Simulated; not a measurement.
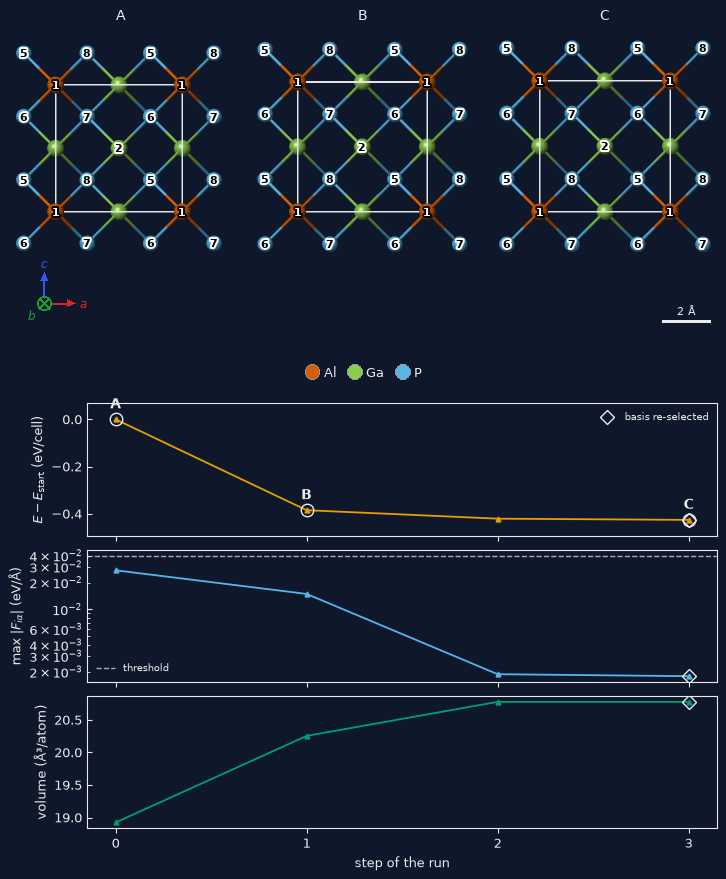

Frames of a relaxation of solid AlGa3P4 (a generated structure, set up in P-43m) (coarse preliminary run), marked on the history of the run. Style: ball-and-stick. Shown: the cell of the calculation, along the b axis.

Level of theory: DFT PBE, scalar-relativistic, plane waves, PAW.

The input:
```yaml
crystal:
  lattice:
    - [5.32977803, 0.0, 0.0]
    - [0.0, 5.32977803, 0.0]
    - [0.0, 0.0, 5.32977803]
  atoms:
    - { symbol: Al, position: [0.0, 0.0, 0.0] }
    - { symbol: Ga, position: [0.5, 0.0, 0.5] }
    - { symbol: Ga, position: [0.5, 0.5, 0.0] }
    - { symbol: Ga, position: [0.0, 0.5, 0.5] }
    - { symbol: P, position: [0.75, 0.25, 0.25] }
    - { symbol: P, position: [0.75, 0.75, 0.75] }
    - { symbol: P, position: [0.25, 0.25, 0.75] }
    - { symbol: P, position: [0.25, 0.75, 0.25] }
basis:
  ecutwfc: 420
kpoints:
  mp_grid: { grid: [4, 4, 4] }
hamiltonian:
  xc: pbe
scf:
  occupations: { method: gaussian, width: 0.1 }
  lower_state_search: "off"
output:
  forces: true
  stress: true
  eigenvalues: true
relax:
  adjacent_minimum: "off"
  f_tol: 0.04
  max_steps: 70
  cell: { stress_tol: 0.4 }
```

Run as
```bash
dft run input.yaml --threads 1 --pin off --max-ram 2560MiB --backend cpu --events-out ev --progress --plain --runs-dir out
```

**What happens along the run?**

The largest moves relative to the cell, 0.005 Å, are those of P5, P6, P7 and P8. P5 goes along [1 −1 −1]. Ga and Al stay in place. Cell: a = b = c 5.330 → 5.498 Å (+3.2 %). Volume +9.8 %. Among the contacts that change: Ga2–P5 2.308 → 2.382 Å, Al1–P5 2.308 → 2.376 Å. The space group stays P-43m (No. 215). Over 2 accepted moves (3 points after the start) the energy falls by 0.426 eV per cell of the calculation. The largest force component goes from 0.027 to 0.0018 eV/Å. The pressure goes from 9.55 to 0.38 GPa. The SCF was repeated once at an unchanged geometry on a basis and grid sized afresh for the cell, which shifted the energy by 5.1 meV per cell of the calculation at most. Energy changes below include the shifts from bases selected anew. From step 0 to 1: volume +7.0 %, energy −0.385 eV per cell of the calculation. From step 1 to 3: volume +2.6 %, energy −41.0 meV per cell of the calculation.

```tsv
step	E − E(0), meV/atom	largest force component, eV/Å	pressure, GPa	volume, Å³/atom	note
0	0.00	0.0274	9.55	18.925	
1	-48.08	0.0149	2.52	20.254	
2	-52.56	0.0019	0.35	20.777	
3	-53.20	0.0018	0.38	20.777	same geometry, new basis
```

The PBE cell relaxation behind this (8 atoms in its input) took 50 s on one thread of Intel Xeon at 2.5 GHz (Skylake/Cascade Lake), with a peak memory of 0.41 GiB. The host was shared, so the time is rough. The program was a development build.
